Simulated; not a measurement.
```
Cr Ag C N
1.0
     6.05496    0.00000    0.00000
     0.00000    6.05496    0.00000
     0.00000    0.00000    6.05496
Cr Ag C N
1 1 4 4
Cartesian
  3.0275 3.0275 3.0275
  0.0000 0.0000 0.0000
  1.2422 1.2422 1.2422
  1.2422 4.8128 4.8128
  4.8128 1.2422 4.8128
  4.8128 4.8128 1.2422
  1.9237 1.9237 1.9237
  1.9237 4.1313 4.1313
  4.1313 1.9237 4.1313
  4.1313 4.1313 1.9237
```

Space group P-43m; a structure generated by program, which may or may not match a known phase; spin-polarised.

Theory: DFT PBE, scalar-relativistic, plane waves, PAW.

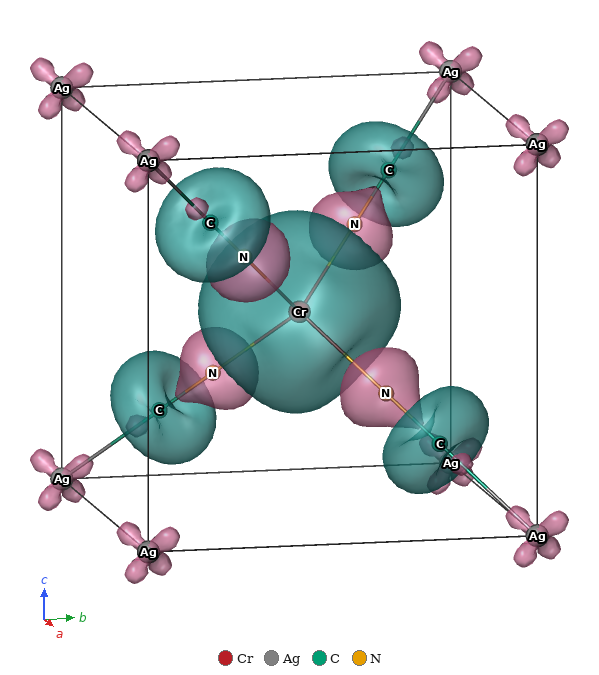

CrAgC4N4. Isosurfaces of the magnetisation density (up minus down) at +0.015 (teal) and −0.015 e/Å³ (pink), seen slightly off an axis. Sticks mark near contacts.

> Where is the spin, and how is it ordered?

The largest spin moments sit on Cr: +2.2 μB in one cell of 10 atoms: parallel main moments, as they must be, since the calculation's own cell holds one magnetic site. The cell of the calculation (10 atoms) carries 3.0 μB of net spin moment.

Run time: the PBE cell relaxation behind this (10 atoms in its input) needed 2.1 min (wall time) on one thread of Intel Xeon Platinum 8488C (Sapphire Rapids), with a peak memory of 0.72 GiB. The host was shared, so the time is rough. The program was a development build.
